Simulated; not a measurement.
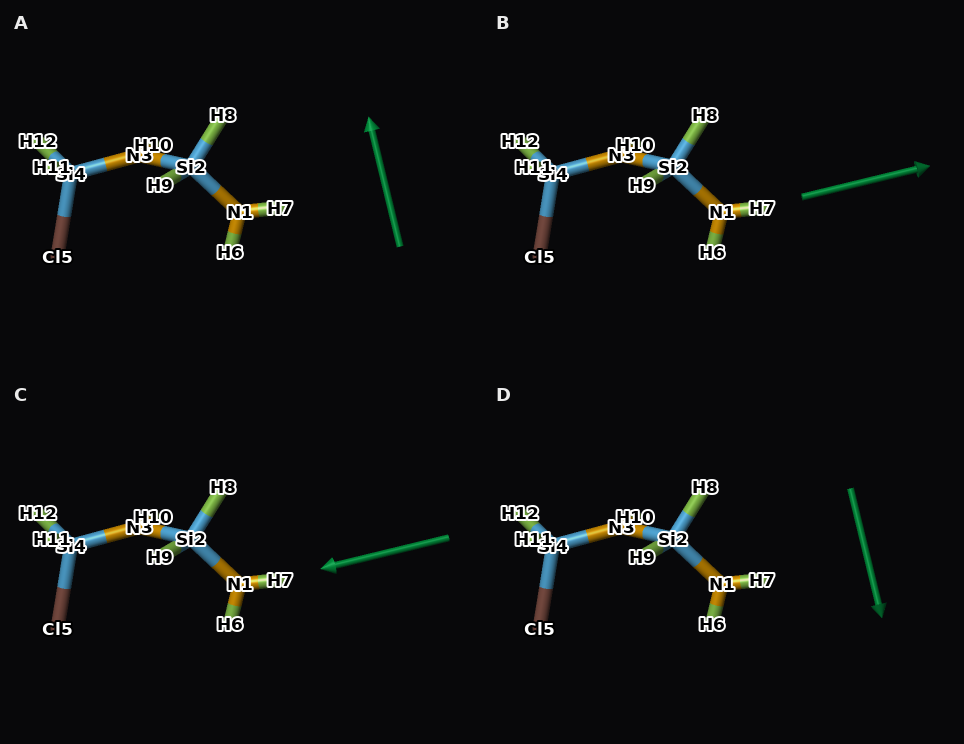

The same molecule four times, each with an arrow. Computed geometry: PBE0-D4/def2-TZVP optimisation. No frequency run is at hand to confirm it as a minimum. Method: RKS PBE-D4/def2-TZVPP.

Which arrow points along the dipole moment, from the negative to the positive end?

B. The dipole moment is 2.05 D; it points from the side of Cl5, H11 to the side of H7 (the outermost atoms at the two ends).

The PBE-D4/def2-TZVPP single point behind this (12 atoms in its input) took 3.4 s on 4 threads of Arm Neoverse V1. The host was shared, and the program was a development build.
